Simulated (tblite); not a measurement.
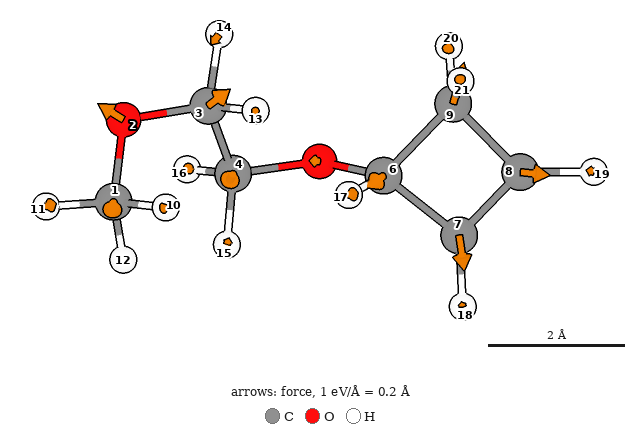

Starting geometry of C$_{7}$H$_{12}$O$_{2}$ with the computed forces as orange arrows. Style: ball-and-stick. Shown at a tilt.

Method: tblite, GFN2-xTB geometry optimisation, gas phase. 

> What follows when this structure is relaxed?

It isn't relaxed: the largest force vector, on a C atom, is 3.40 eV/Å. The final displacements have little in common with the starting forces (cosine between the two patterns 0.04). The largest move after the best rigid fit is that of an H atom, 1.28 Å. Largest moves by element: H 1.28 Å, C 0.70 Å, O 0.46 Å. Some distances before and after: C–C 1.490 → 1.565 Å, C–C 1.491 → 1.540 Å, C–O 1.360 → 1.406 Å, C–C 1.467 → 1.510 Å. Among the angles between lasting bonds that change: O–C–H 112.6° → 105.3°, H–C–H 102.2° → 109.1°, C–O–C 109.7° → 115.6°. Among other motions, torsion angles change about C–O by about 35°. The energy falls by 0.828 eV in 159 geometry steps.
